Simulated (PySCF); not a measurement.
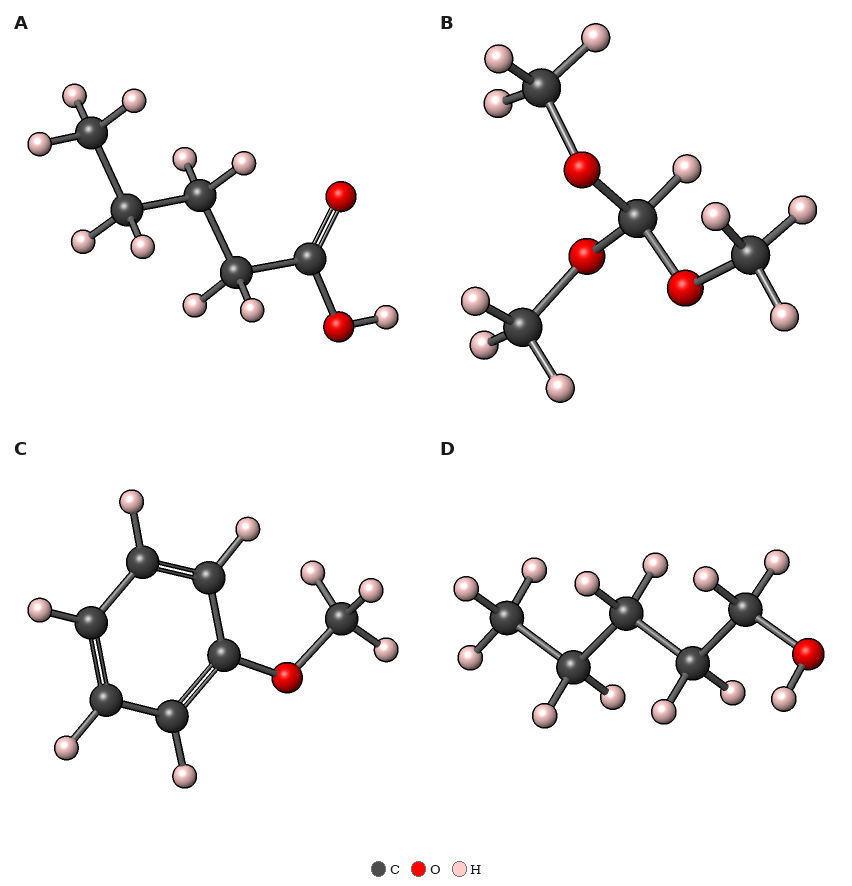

Source: calculation with PySCF.

```xyz
17
charge 0, multiplicity 1
C     2.6616   -0.0497    0.4720
C     1.3424   -0.4603   -0.1699
C     0.1513    0.1790    0.5382
C    -1.1723   -0.2156   -0.1084
C    -2.3508    0.4435    0.5584
O    -2.3063    1.2427    1.4528
O    -3.5110    0.0312    0.0222
H     2.7853    1.0302    0.4311
H     2.6885   -0.3575    1.5148
H     3.5004   -0.5108   -0.0442
H     1.2453   -1.5480   -0.1348
H     1.3412   -0.1618   -1.2208
H     0.2470    1.2658    0.5144
H     0.1404   -0.1226    1.5870
H    -1.3233   -1.2966   -0.0676
H    -1.1884    0.0717   -1.1628
H    -4.2585    0.4709    0.4570
```

**Which panel shows the molecule in this file?**

A. The file holds C5H10O2, `CCCCC(=O)O`.

Time and hardware: 4 timed runs behind this (inputs of 16 to 18 atoms) took 50 to 62 s of wall time each, on one thread (processor not recorded).
